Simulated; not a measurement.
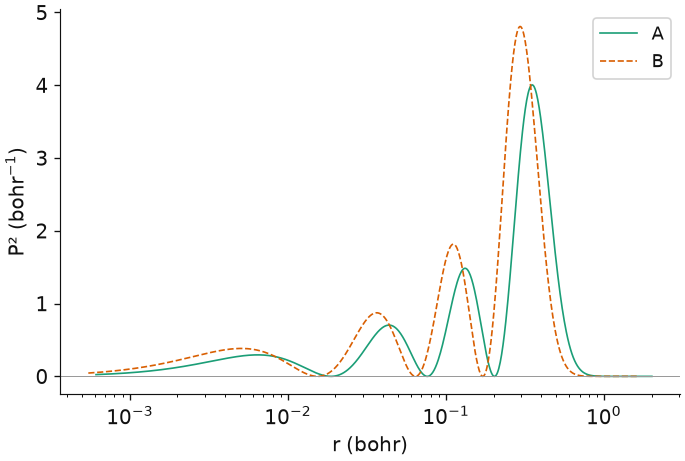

Two nuclei with the same 47 electrons, [Kr] 4d10 4f1 (high spin), were computed: Pb³⁵⁺; U⁴⁵⁺. Method: scalar-relativistic Kohn-Sham, PBE, spin-polarised, spherical densities, point nucleus; computed with the in-house radial solver.

The plot shows P² of the 4s up orbital in both runs (large components where relativistic).

Q: Assign A and B.

Answer: A is Pb³⁵⁺ (⟨r⟩ = 0.363 bohr, eigenvalue −2110 eV); B is U⁴⁵⁺ (⟨r⟩ = 0.303 bohr, eigenvalue −3205 eV). The larger nuclear charge pulls the orbital in.

Timing: two timed runs behind this took 0.25 s of wall time each, on one thread (processor not recorded).
